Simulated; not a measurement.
## PtSSe/PtSSe (1T bilayer): band edges against the vacuum level

Wanted: ionisation potential and electron affinity of PtSSe/PtSSe (1T bilayer) from density functionals and G0W0.

Method: density functionals and G0W0, plane waves, PAW, Coulomb interaction cut off across the vacuum.

## 1. The structure

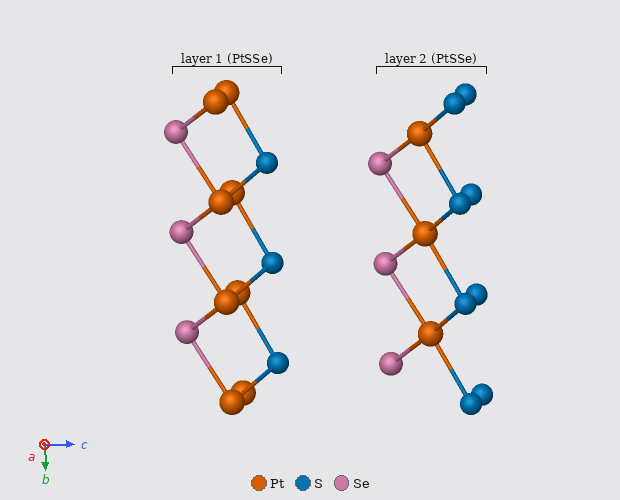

Start, viewed from the side, with the c axis across the page; platinum orange, sulfur blue, selenium pink. 1×3×1 cells are drawn. Bonds to atoms that aren't drawn are left out. Some periodic images of atoms are drawn too.

The cell holds 6 atoms: 2 Pt, 2 S and 2 Se. Its edges and angles: a = 3.588 Å, b = 3.588 Å, c = 40.100 Å, α = 90.0°, β = 90.0°, γ = 120.0°. Regions: layer 1 (PtSSe), 3 atoms (1 Pt, 1 S and 1 Se); layer 2 (PtSSe), 3 atoms (1 Pt, 1 S and 1 Se). Vacuum lies along c.

The structure was relaxed with PBEsol-D3(BJ). In the band run's own cell and settings the largest force is 0.08 eV/Å. The runs that relaxed it are not among those shown. Spin-orbit coupling is left out unless a step names it. The Coulomb interaction is cut off across the vacuum.

## 2. PBEsol, 6×6×1 mesh

The cheap functional maps the bands first; the places of the edges decide which points the dearer methods must see.

This step: DFT, PBEsol, plane waves, PAW; PAW set soft_1.

File input.yaml:

```yaml
crystal:
  lattice:
    - [3.5876961505, 0.0, 0.0]
    - [-1.7938480753, 3.1070360074, 0.0]
    - [0.0, 0.0, 40.1]
  atoms:
    - { symbol: Pt, position: [0.0, 0.0, 0.4282011685] }
    - { symbol: S, position: [0.3333333333, 0.6666666667, 0.4580853978] }
    - { symbol: Se, position: [0.6666666667, 0.3333333333, 0.3947773364] }
    - { symbol: Pt, position: [0.6666666667, 0.3333333333, 0.5752254939] }
    - { symbol: S, position: [0.0, 0.0, 0.6052226636] }
    - { symbol: Se, position: [0.3333333333, 0.6666666667, 0.5418687614] }
  periodic: [true, true, false]
kpoints:
  mp_grid: { grid: [6, 6, 1] }
  band_path:
    path:
      - [0, 0, 0]
      - [0.5, 0, 0]
      - [0.3333333333333, 0.3333333333333, 0]
      - [0, 0, 0]
    npoints: 10
hamiltonian:
  xc: pbesol
  pseudopotentials: { kind: paw, paw: { folder: soft_1 }, xc_functional: pbe }
scf:
  occupations: { method: fermi_dirac, width: 0.02 }
  n_extra_bands: 6
output:
  eigenvalues: true
  forces: true
  stress: true
  write_density: true
  write_potential: true
  elf: true
  volumetric_format: npy
```

The run is started by

```sh
dft run input.yaml --threads 8 --pin off --max-ram 17510MiB --backend cpu --events-out ev --progress --plain --runs-dir out
```

Numbers of over 12 decimals in the logs are rounded to 6 here.

Output:

```text
scf.n_extra_bands = 6 over 40 filled bands (N_el = 80.0): the run solves 46 bands
Engine: dft, aarch64-unknown-linux-gnu
Pseudopotentials: kind: paw
Pseudopotential: Pt, paw, valence charge 18, recommended cutoff 420 eV (normal), soft_1/Pt.paw
Pseudopotential: S, paw, valence charge 6, recommended cutoff 420 eV (normal), soft_1/S.paw
Pseudopotential: Se, paw, valence charge 16, recommended cutoff 420 eV (normal), soft_1/Se.paw
Functional definition: PBEsol
  exchange = pbesol_x
  correlation = pbesol_c
Crystal: 6 atoms, lattice volume = 446.999 Å³
Basis set: ecut = 420 eV, 8577 PW (Γ), exchange–correlation on 48×48×540 points (8 copies of the dense FFT grid, shifted against one another)
Bands: 46, of which v1, the nominal top of the filled ones, is band 40 counted from 1 (39 counted from 0)
Symmetry: 6 space group operations
Space group: P3m1 (ITA 156), of the structure as read, at distance tolerance 7.6e-5 Å
k-points: 7 of 36 (time reversal used)
Non-local potential: Pt, projectors of the file, l = 0: 3, l = 1: 2, l = 2: 2, l = 3: 1
Non-local potential: S, projectors of the file, l = 0: 2, l = 1: 2, l = 2: 1
Non-local potential: Se, projectors of the file, l = 0: 2, l = 1: 2, l = 2: 3, l = 3: 1
PAW form: soft (Blöchl's): semilocal exchange-correlation on the pseudo side does not see the compensation charge
PAW frozen core: Pt, regenerated for the run's functional, and the local potential with it (the file was generated under x = pbe(κ = 0.804, μ = 0.219515), c = pbe(β = 0.066725))
PAW frozen core: S, regenerated for the run's functional, and the local potential with it (the file was generated under x = pbe(κ = 0.804, μ = 0.219515), c = pbe(β = 0.066725))
PAW frozen core: Se, regenerated for the run's functional, and the local potential with it (the file was generated under x = pbe(κ = 0.804, μ = 0.219515), c = pbe(β = 0.066725))
PAW one-centre angular grid: Pt, 590 points (default); XC on 64 Gauss nodes
PAW one-centre angular grid: S, 110 points (default); XC on 64 Gauss nodes
PAW one-centre angular grid: Se, 590 points (default); XC on 64 Gauss nodes
Initial density: superposition of atomic densities (neutral atoms: chi_scale 0, normalization atom)
Initial wavefunctions: pseudopotential atomic-orbital guess
Functional: x = pbesol(κ = 0.804, μ = 0.123457), c = pbesol(β = 0.046)
SCF iter   1: F=—  HF=-37393.384103 eV  |F-HF|=—  |Δ(HF+E_count)|=         —  Δρ=4.62e-2  dr2=1.12e1  ethr=3.10e-3  ⟨swp⟩=16.9  Hψ=2193  notcnv=0
preconditioner: auto → Resta (q_TF=auto, 2.048 Å⁻¹)  ε∞=2.9  [insulator: Δε(μ)=1.562 eV  Ē_g=8.429 eV  σ=0.020 eV  W_gap=1.00  n_scr=56 (ndim 8)  ℏωp=11.7 eV  f_vac=0.702  D(μ)=0.00/eV (n_scr^D=0)  ε∞_Penn≈2.9  vacuum switching on, ρ_ref=5.2e-3 e/Å³]
SCF iter   2: F=—  HF=-37391.968715 eV  |F-HF|=—  |Δ(HF+E_count)|=    1.42e0  Δρ=2.27e-2  dr2=4.64e0  ethr=3.10e-3  ⟨swp⟩=4.6  Hψ=870  notcnv=0  defer=14
SCF iter   3: F=—  HF=-37391.212433 eV  |F-HF|=—  |Δ(HF+E_count)|=   7.56e-1  Δρ=1.02e-2  dr2=5.47e-1  ethr=3.10e-3  ⟨swp⟩=3.9  Hψ=677  notcnv=0  defer=8
SCF iter   4: F=—  HF=-37391.237975 eV  |F-HF|=—  |Δ(HF+E_count)|=   2.55e-2  Δρ=6.88e-3  dr2=9.61e-1  ethr=6.84e-4  ⟨swp⟩=4.3  Hψ=723  notcnv=0  defer=13
SCF iter   5: F=—  HF=-37391.159837 eV  |F-HF|=—  |Δ(HF+E_count)|=   7.81e-2  Δρ=1.40e-3  dr2=2.88e-2  ethr=6.84e-4  ⟨swp⟩=3.7  Hψ=448  notcnv=0  defer=9
SCF iter   6: F=—  HF=-37391.161754 eV  |F-HF|=—  |Δ(HF+E_count)|=   1.92e-3  Δρ=7.61e-4  dr2=1.06e-2  ethr=3.59e-5  ⟨swp⟩=4.3  Hψ=751  notcnv=0  defer=10
SCF iter   7: F=—  HF=-37391.161207 eV  |F-HF|=—  |Δ(HF+E_count)|=   5.47e-4  Δρ=4.25e-4  dr2=3.43e-3  ethr=1.32e-5  ⟨swp⟩=2.1  Hψ=449  notcnv=0  defer=10
SCF iter   8: F=—  HF=-37391.161080 eV  |F-HF|=—  |Δ(HF+E_count)|=   1.27e-4  Δρ=2.35e-4  dr2=1.44e-3  ethr=4.28e-6  ⟨swp⟩=2.6  Hψ=488  notcnv=0  defer=10
SCF iter   9: F=—  HF=-37391.160982 eV  |F-HF|=—  |Δ(HF+E_count)|=   9.78e-5  Δρ=9.02e-5  dr2=6.12e-5  ethr=1.80e-6  ⟨swp⟩=2.4  Hψ=416  notcnv=0  defer=10
SCF iter  10: F=—  HF=-37391.161064 eV  |F-HF|=—  |Δ(HF+E_count)|=   8.20e-5  Δρ=3.74e-5  dr2=8.92e-6  ethr=7.65e-8  ⟨swp⟩=3.0  Hψ=671  notcnv=0  defer=10
SCF iter  11: F=—  HF=-37391.161068 eV  |F-HF|=—  |Δ(HF+E_count)|=   3.74e-6  Δρ=1.34e-5  dr2=1.54e-6  ethr=1.11e-8  ⟨swp⟩=3.1  Hψ=606  notcnv=0  defer=10
SCF iter  12: F=—  HF=-37391.161069 eV  |F-HF|=—  |Δ(HF+E_count)|=   8.99e-7  Δρ=4.28e-6  dr2=1.76e-7  ethr=1.93e-9  ⟨swp⟩=2.9  Hψ=588  notcnv=0  defer=10
SCF iter  13: F=-37391.161069 eV  HF=-37391.161069 eV  |F-HF|=2.17e-8  |Δ(HF+E_count)|=   7.86e-8  Δρ=1.91e-6  dr2=2.70e-8  ethr=1.25e-10  ⟨swp⟩=29.3  Hψ=3549  notcnv=0
SCF 1 converged in 13 iterations: F = -37391.161069 eV  dr2 = 2.70e-8
[...]
NSCF: frozen V_eff on 31 k-points
WARN: The input density's exchange-correlation potential varies sharply where the density is thin. Do not read a vacuum level from v_tot or v_xc, or from such a field of the output density. On a cell that repeats whose density bears no net charge and no dipole along the vacuum's axis use v_es (v_loc + v_h of the components); under efield.dipole_correction with no amplitude use v_es + v_field, which holds any external [...]
SCF converged after 13 iterations
Free energy (F): -37391.161069 eV
Harris-Foulkes:  -37391.161069 eV  (|F-HF|=2.17e-8)
Internal energy: -37391.161069 eV  (E = F + TS)
E sigma→0 (E₀):  -37391.161069 eV
Fermi energy:    -5.083582 eV
--- Per-component energies (eV) ---
  E_band       = -2671.343928
  E_kinetic    = 1625.320787
  E_local      = -346607.744160  (includes V_loc(G=0)·N_el)
  E_nonlocal   = -222.245977
  E_hartree    = 172229.843910
  E_xc         = -807.015349
  E_vxc        = -887.376082  (∫ρ·V_xc dr)
  E_paw        = -24049.053620  (= ΣΔE_a)
  E_vpaw       = -1038.977139  (= ΣTr[D̂ρ^β])
  E_aug_tail   = 0.001515  (compensation charges beyond the density's cutoff)
  E_ewald      = 160437.016960
  E_core_change = 2.714865  (= ΣΔE_core)
  E_smearing   = -0.000000  (= −TS)
  E_closure    = 0.000000  (closes the sum)
  Σ components = -37391.161069   (vs F -37391.161069, Δ=0.00e0)
--- Forces (eV/Å), atoms counted from 1 ---
  atom   1  Pt     0.00000000    -0.00000000    -0.07651058
  atom   2  S      0.00000000     0.00000000    -0.03888529
  atom   3  Se    -0.00000000     0.00000000    -0.06931483
  atom   4  Pt    -0.00000000    -0.00000000     0.07748674
  atom   5  S     -0.00000000     0.00000000     0.05543770
  atom   6  Se    -0.00000000     0.00000000     0.05174518
  max |Σ_I F_I| component: 4.11e-5 eV/Å
--- 2D stress c σ (N/m, compression-positive) ---
        2.484480       0.000000       0.000000
        0.000000       2.484480       0.000000
        0.000000       0.000000       0.000000
  P = ½ c Tr σ = 2.4845 N/m
--- Band table (eV; the first three rows and the last of 7) ---
  k-point 0: bands = [... 36 lower, -6.4058, -6.0312, -5.8300, -5.8300, -3.0797, -3.0797, -2.4992 (-2.4992°), -2.4992 (-2.4992°), ... 2 higher]
  k-point 1: bands = [... 36 lower, -6.4101, -5.8354, -5.7226, -5.5916, -4.4479, -3.8327, -3.4477, -2.8663, ... 2 higher]
  k-point 2: bands = [... 36 lower, -7.1587, -6.7711, -6.5860, -6.1779, -4.3402, -3.5714, -3.5066, -2.9198, ... 2 higher]
  k-point 6: bands = [... 36 lower, -7.3164, -7.1925, -6.5850, -6.4702, -4.5996, -4.0872, -4.0431, -3.4292, ... 2 higher]
  ° read free of the cell's end (the report's vacuum.weakly_bound_levels)
```

Run time: 8 s. Hardware: 8 threads of Arm Neoverse V1, shared host; peak memory 1.4 GiB.

The column dr2 measures how far the density is from self-consistency, as an energy; F and HF (Harris–Foulkes) agree once it is small.

This step gave:

| Property | Result |
| --- | --- |
| filled bands | 40 |
| gap | 0.8285 eV |
| valence top at | k = (0.100, 0.100, 0.000) |
| conduction bottom at | k = (0.250, 0.000, 0.000) |
| least direct gap | 0.9606 eV |
| cell height | 40.1 Å |
| thickness between outer atoms | 8.439 Å |
| ionisation potential (top face) | 6.197 eV |
| electron affinity (top face) | 5.369 eV |

The gap is indirect, with the least direct gap 0.13 eV higher.

The planar mean of the electrostatic potential energy by height above the sheet's middle:

```tsv
height above the sheet's middle (Å)	planar mean of the electrostatic potential energy (eV)
-11	-0.636
-10	-0.636
-9	-0.636
-8	-0.637
-7	-0.651
-6	-0.889
-5	-5.33
-4	-9.40
-3	-19.1
-2	-14.1
-1	-5.18
0	-0.613
1	-5.89
2	-9.72
3	-18.7
4	-12.8
5	-3.18
6	0.465
7	0.628
8	0.636
9	0.636
10	0.636
11	0.636
```

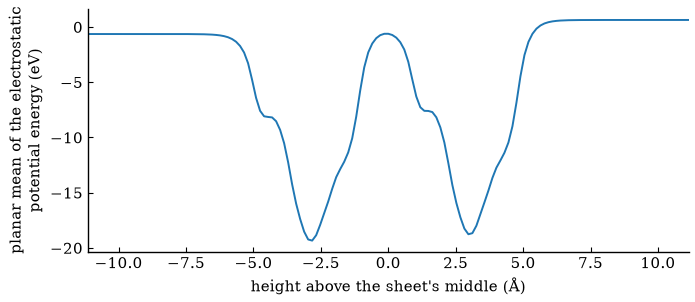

Planar mean of the electrostatic potential energy against height above the sheet's middle.

## 3. HSE06, 6×6×1 mesh

HSE06 mixes in a quarter of exact exchange at short range. Exchange couples all pairs of k points, which makes a full band path dear, so levels are read on the mesh and at chosen points.

This step: DFT, HSE06, plane waves, PAW; PAW set soft_1.

File input.yaml:

```yaml
crystal:
  lattice:
    - [3.5876961505, 0.0, 0.0]
    - [-1.7938480753, 3.1070360074, 0.0]
    - [0.0, 0.0, 40.1]
  atoms:
    - { symbol: Pt, position: [0.0, 0.0, 0.4282011685] }
    - { symbol: S, position: [0.3333333333, 0.6666666667, 0.4580853978] }
    - { symbol: Se, position: [0.6666666667, 0.3333333333, 0.3947773364] }
    - { symbol: Pt, position: [0.6666666667, 0.3333333333, 0.5752254939] }
    - { symbol: S, position: [0.0, 0.0, 0.6052226636] }
    - { symbol: Se, position: [0.3333333333, 0.6666666667, 0.5418687614] }
  periodic: [true, true, false]
kpoints:
  mp_grid: { grid: [6, 6, 1] }
  band_path:
    path:
      - [0.0, 0.0, 0.0]
      - [0.5, 0.0, 0.0]
      - [0.3333333333, 0.3333333333, 0.0]
      - [0.1, 0.1, 0.0]
      - [0.25, 0.0, 0.0]
      - [0.2, 0.0, 0.0]
    npoints: 1
hamiltonian:
  xc: hse06
  pseudopotentials: { kind: paw, paw: { folder: soft_1 } }
scf:
  occupations: { method: fixed }
  n_extra_bands: 6
output:
  eigenvalues: true
```

Output:

```text
[...]
davidson cushion auto → on  (no smearing: the cushion is to keep the highest requested band from converging to the state above it; pin scf.eigensolver.cushion to override)
Crystal: 6 atoms, lattice volume = 446.999 Å³
Basis set: ecut = 420 eV, 8577 PW (Γ)
Bands: 46, of which v1, the nominal top of the filled ones, is band 40 counted from 1 (39 counted from 0)
Symmetry: 6 space group operations
[...]
k-points: 7 of 36 (time reversal used)
[...]
iter 1 solved again at ethr=1.43e-2 eV; its pass at ethr=1.00e-1 eV (dr2=1.14e1 eV) is discarded
[...]
SCF iter  13: F=-37793.733218 eV  HF=-37793.733232 eV  |F-HF|=1.41e-5  |Δ(HF+E_count)|=   3.62e-4  Δρ=6.51e-5  dr2=1.94e-5  ethr=2.33e-8  ⟨swp⟩=4.3  Hψ=1710  notcnv=0
SCF 1 stopped early in 13 iterations: F = -37793.733218 eV  dr2 = 1.94e-5
[...]
NSCF: frozen V_eff on 6 k-points
hybrid SCF converged: 2 outer / 13 inner (+13 warm-up), last move |dexx| = 4.65e-6 eV, tail = 2.14e-7 eV
Stability not checked: this state was not tested for a lower state beside it, because the functional holds exact exchange (a hybrid, or Hartree-Fock), whose exchange loop this test does not read (fock_operator; see scf.lower_state_search)
Free energy (F): -37802.151493 eV
Frozen-core exchange: fock
[...]
Internal energy: -37802.151493 eV  (E = F + TS)
E sigma→0 (E₀):  -37802.151493 eV
Fermi energy:    -6.059009 eV
[...]
--- Band table (eV; the first three rows and the last of 7) ---
  k-point 0: bands = [... 36 lower, -6.9497, -6.4618, -6.2245, -6.2245, -2.8827, -2.8827, -2.1540, -2.1540, ... 2 higher]
  k-point 1: bands = [... 36 lower, -7.0506, -6.3445, -6.3260, -6.0590, -4.3182, -3.5540, -3.2400, -2.5105, ... 2 higher]
  k-point 2: bands = [... 36 lower, -7.9546, -7.4649, -7.2309, -6.7773, -4.1763, -3.2866, -3.2854, -2.5511, ... 2 higher]
  k-point 6: bands = [... 36 lower, -8.3323, -8.2181, -7.4247, -7.3427, -4.4328, -3.8588, -3.7396, -3.0522, ... 2 higher]
  the weakly bound empty levels are not read free of the cell's end (exact_exchange)
```

It took 2.2 min on 8 threads; peak memory 7.7 GiB.

This step gave:

| Item | Value |
| --- | --- |
| gap | 1.430 eV |
| valence top at | k = (0.100, 0.100, 0.000) |
| conduction bottom at | k = (0.250, 0.000, 0.000) |
| least direct gap | 1.550 eV |
| cell height | 40.1 Å |
| thickness between outer atoms | 8.439 Å |
| ionisation potential (top face) | 6.776 eV |
| electron affinity (top face) | 5.346 eV |
| exact-exchange fraction | 0.25 |

The gap stands +0.60 eV against PBEsol.

## 4. G0W0@PBEsol, 306 bands, 6×6×1 mesh

Now the one-shot GW correction: screening in the RPA, then the self-energy of the levels asked for. This step takes PAW set soft_1 files.

This step: G0W0 on PBEsol, plane waves, PAW; PAW set soft_1.

input.yaml, as its differences from that of step 3:

```diff
@@ -15,18 +15,12 @@
   mp_grid: { grid: [6, 6, 1] }
-  band_path:
-    path:
-      - [0.0, 0.0, 0.0]
-      - [0.5, 0.0, 0.0]
-      - [0.3333333333, 0.3333333333, 0.0]
-      - [0.1, 0.1, 0.0]
-      - [0.25, 0.0, 0.0]
-      - [0.2, 0.0, 0.0]
-    npoints: 1
 hamiltonian:
-  xc: hse06
-  pseudopotentials: { kind: paw, paw: { folder: soft_1 } }
+  xc: pbesol
+  pseudopotentials: { kind: paw, paw: { folder: soft_1 }, xc_functional: pbe }
 scf:
   occupations: { method: fixed }
-  n_extra_bands: 6
-output:
-  eigenvalues: true
+gw:
+  n_empty_bands: 266
+  ecut_chi: 41
+  qp_bands: [v2, c2]
+  qp_kpoints: band_edges
+  screening: { model: contour_deformation }
```

Output:

```text
[...]
Crystal: 6 atoms, lattice volume = 446.999 Å³
Basis set: ecut = 420 eV, 8577 PW (Γ)
Bands: 48, of which v1, the nominal top of the filled ones, is band 40 counted from 1 (39 counted from 0)
Symmetry: 6 space group operations
[...]
k-points: 7 of 36 (time reversal used)
[...]
1    42     -3.8328   -16.2078    -2.5844   -19.5711  0.7250    -3.0156    -3.0539  root
[...]
6    39     -6.5850   -25.1350     3.4486   -21.7793  0.7055    -6.4923    -6.4921  root
     6    40     -6.4703   -25.4764     3.7772   -21.7363  0.6924    -6.4333    -6.4332  root
     6    41     -4.5995   -16.1302    -2.7738   -19.6805  0.7213    -3.7849    -3.8230  root
     6    42     -4.0871   -15.9335    -3.0246   -19.7596  0.7164    -3.2392    -3.2856  root
[key lines of the parts left out:]
SCF converged after 13 iterations
Free energy (F): -37391.161218 eV
Fermi energy:    -5.591540 eV
```

Wall time 1.7 min (8 threads); peak memory 5.3 GiB.

This step gave:

- bands summed: 306
- plane waves in the screening matrix: 239
- G0W0 gap on the mesh: 1.638 eV
- k of the valence top: 0, 0.1667, 0
- k of the conduction bottom: 0.3333, 0.3333, 0
- starting gap on the mesh: 0.9921 eV
- least direct G0W0 gap on the computed points: 1.769 eV

The gap on the mesh goes from 0.99 eV to 1.64 eV, a correction of +0.65 eV. Between the two edge states, bare exchange in place of the xc potential would open the gap by 5.34 eV, and correlation takes back 4.70 eV. The start differs from the 0.83 eV found before because this mesh misses an edge.

## 5. G0W0@PBEsol, 699 bands, 6×6×1 mesh

Another rung: the empty bands reach about as high as the screening cutoff, so the two stay in balance.

input.yaml, as its differences from that of step 4:

```diff
@@ -20,5 +20,6 @@
   occupations: { method: fixed }
+  convergence: { dr2_threshold: 1.0e-10 }
 gw:
-  n_empty_bands: 266
-  ecut_chi: 41
+  n_empty_bands: 659
+  ecut_chi: 75.0
   qp_bands: [v2, c2]
```

Output:

```text
[...]
Crystal: 6 atoms, lattice volume = 446.999 Å³
Basis set: ecut = 420 eV, 8577 PW (Γ)
Bands: 48, of which v1, the nominal top of the filled ones, is band 40 counted from 1 (39 counted from 0)
Symmetry: 6 space group operations
[...]
k-points: 7 of 36 (time reversal used)
[...]
1    42     -3.8326   -16.2078    -2.8254   -19.5711  0.7200    -3.2800    -3.2946  root
[...]
6    39     -6.5848   -25.1351     3.1817   -21.7793  0.7004    -6.7601    -6.7588  root
     6    40     -6.4700   -25.4766     3.5271   -21.7364  0.6871    -6.6857    -6.6830  root
     6    41     -4.5995   -16.1302    -3.0118   -19.6804  0.7162    -4.0467    -4.0610  root
     6    42     -4.0871   -15.9336    -3.2686   -19.7597  0.7113    -3.5107    -3.5296  root
[key lines of the parts left out:]
SCF converged after 17 iterations
Free energy (F): -37391.161218 eV
Fermi energy:    -5.591441 eV
```

The job ended after 12 min (8 threads; peak memory 16 GiB).

Numbers from this step:

- bands summed: 699
- plane waves in the screening matrix: 711
- G0W0 gap on the mesh: 1.708 eV
- k of the valence top: 0, 0.1667, 0
- k of the conduction bottom: 0.3333, 0.3333, 0
- starting gap on the mesh: 0.9920 eV
- least direct G0W0 gap on the computed points: 1.839 eV

Against the run with 6×6×1 mesh, 266 empty bands, screening to 41 eV, PAW set soft_1 files, the gap moves by +0.07 eV.

## 6. Edges on one scale

Energies in eV below the vacuum level of the top face. Times are wall times on 8 threads of Arm Neoverse V1, shared host, good to a factor of about two.

```tsv
level	mesh	ionisation potential	electron affinity	difference	time
PBEsol	6×6×1	6.20	5.37	0.83	8 s
HSE06	6×6×1	6.78	5.35	1.43	2.2 min
G0W0@PBEsol, 306 bands	6×6×1	6.10	4.46	1.64	1.7 min
G0W0@PBEsol, 699 bands	6×6×1	6.41	4.70	1.71	12 min
```

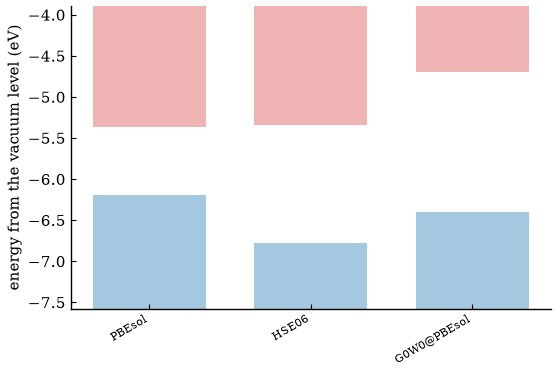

Valence (lower) and conduction (upper) bands against the vacuum level.

## 7. Summary of results

```
PBEsol                                           : IP 6.20 eV, EA 5.37 eV
HSE06                                            : IP 6.78 eV, EA 5.35 eV
G0W0@PBEsol, 699 bands (short of the band limit) : IP 6.41 eV, EA 4.70 eV
estimated G0W0 limit                             : IP 6.64 eV, EA 4.88 eV
known limits                                     : not at the basis limit; coarse mesh for a sheet; no spin polarisation; d states lean on the start; no spin-orbit coupling
```

**Reading.** From 306 to 699 bands the ionisation potential grows by +0.31 eV while the gap changes by +0.07 eV. A line in one over the bands estimates limits of 6.64 eV and 4.88 eV. The sheet has a dipole: the vacuum levels of its two faces differ (by 1.27 eV in one of the runs), so the bottom face's values shift. The 6×6×1 mesh misses a band edge: over a band path and the mesh of a run apart the PBEsol gap is 0.83 eV, so the G0W0 gap over the zone may lie about 0.16 eV below its value on the mesh. Absolute G0W0 levels, the valence edge above all, usually converge more slowly with bands than the gap, and all values hold for this one mesh. The mesh in the plane is coarse for a sheet; gap and any exciton binding can still move on denser ones. The runs have no spin polarisation. For a closed low-spin shell that is the natural state; where a d or f shell is open it is a constraint, and the gap is then not the crystal's own. With d states at the gap, one-shot GW leans hard on its start. The many-body steps are scalar-relativistic: spin-orbit coupling is not in them.

[Paths, hosts, dates, memory and timing lines, banners, echoed tables and standing remarks are left out of the program output.]

[Logs are printed without paths, hosts, clocks, repeated set-up lines and the standing remarks that a program may print on its own settings, such as how far it seeks lower states.]

[Runs of the session that timed out or met a known fault of the program may be left out.]

[Cells called generated may have been cut or substituted from an entry of the Crystallography Open Database or the Materials Project.]

[Hosts, paths, dates, database ids (printed as entryN), source tags and the programs' standing remarks are cut or masked in the printed files.]
